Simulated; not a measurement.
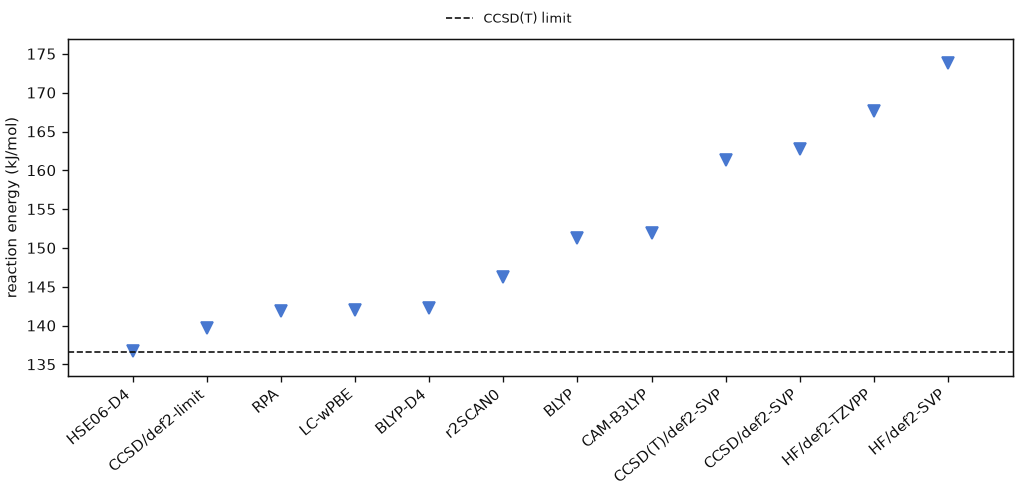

Electronic reaction energy of BHSF₂ (FB(F)S) + CH₄O (CO) → CH₄BFOS (OCB(F)S) + HF (F) (SMILES in brackets) at several levels (functionals in def2-TZVPP unless a basis is named), isolated molecules at PBE0-D4 triple-zeta geometries, minima by their frequencies, no zero-point or thermal terms. The line is frozen-core CCSD(T) at the basis limit (MP2 extrapolated from triple and quadruple zeta, plus CCSD(T) less MP2 in a smaller set). RPA holds a correlation term that converges slowly with the basis, so part of the distance to the limit is basis error. No dispersion term is added to LC-wPBE, r2SCAN0, BLYP and CAM-B3LYP. The distance of CCSD(T)/def2-SVP, CCSD/def2-SVP and HF/def2-SVP to the limit includes basis error. The limit lies 5.1 kJ/mol from CCSD(T)/def2-TZVPP, so the line itself is uncertain by a part of that.

### What do zero-point energy and temperature add?

Zero-point change −7.5 kJ/mol; at 298.15 K and 1 bar the CCSD(T) limit plus thermal terms gives an enthalpy of reaction of 132.4 and a free energy of 137.0 kJ/mol (harmonic PBE0-D4 modes, ideal gas).

### What range do the values span, the line included?

From 136.6 kJ/mol (CCSD(T) limit) to 173.9 kJ/mol (HF/def2-SVP).

Note: one conformer of each flexible molecule.
